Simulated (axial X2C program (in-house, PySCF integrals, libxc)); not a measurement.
**Relativistic diatomic calculation, with input and output: AtAs**

- system: AtAs, single determinant with Ω = 1.
- method: BLYP, two-component X2C with atomic mean-field Coulomb and Gaunt terms, At dyall-v2z, As dyall-v2z (cores contracted) (axial X2C program (in-house, PySCF integrals, libxc))

### The input
```
{"zs": [85, 33], "q": 0, "bas": ["dyall-v2z", "dyall-v2z"], "levels": ["PBE0", "HF", "BLYP", "B97-3"], "cc": false, "r0": 2.68, "npts": 10, "nst": 2, "ntry": 6, "opt": {"nrad": 20, "nth": 6}}
```

The line is the task of a batch: nuclear charges, charge, bases, the levels to run, a first guess of the distance and further settings. This report covers BLYP with spin-orbit coupling. The log is that of the reference distance 2.674 Å.

Hardware: 1 thread of Arm Neoverse N1, 98 GiB of memory available, shared host.

The run was one of a batch that the task file lists, launched with:
```bash
python <driver script> task.json out
```

### Log
```
two-component X2C + atomic mean field  BLYP
basis functions 182  fitting functions 1104  grid points 236
iter        total energy     max residual
   1     -25146.218785736     3.64e-01
   2     -25146.228242973     1.27e-02
   3     -25146.229594550     3.84e-02
   4     -25146.229712320     7.18e-03
   5     -25146.229877283     8.91e-03
   6     -25146.229890998     2.08e-03
   7     -25146.229892658     5.06e-04
   8     -25146.229892806     3.47e-04
   9     -25146.229892839     2.53e-05
  10     -25146.229892841     4.55e-05
  11     -25146.229892842     2.59e-06
converged
one-electron -35459.33114192  Coulomb 10288.73427486  exact exchange 0.00000000  xc functional -506.95957542  nuclear repulsion 555.10174893  atomic mean-field constant -23.77519929
```

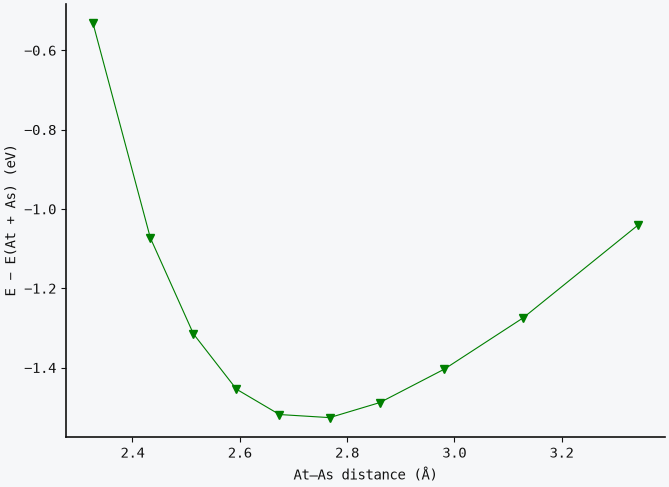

Fig. 1: Energy at 10 bond lengths, for one set of occupations held fixed; the line joins the points. A polynomial of degree 6 through 9 points gives rₑ = 2.732 Å, ωₑ = 175.1 cm⁻¹, ωₑxₑ = 1.1 cm⁻¹ and Bₑ = 0.04091 cm⁻¹. The minimum lies 1.53 eV below At + As, each computed as one determinant at the same level.

### What the run reported

```
                 quantity                 value
                  outcome             converged
           bond length rₑ               2.732 Å
                       ωₑ            175.1 cm⁻¹
    energy at the minimum  −25146.23031 hartree
depth below the fragments               1.53 eV
                wall time                 1.8 s
              peak memory              0.34 GiB
```

### What is odd here

The input is odd on purpose: coarse grid (nrad = 20.0) (nth = 6.0). The program ran to the end. Its numbers are those of the input as typed; this run alone doesn't show how far the oddity moves them.
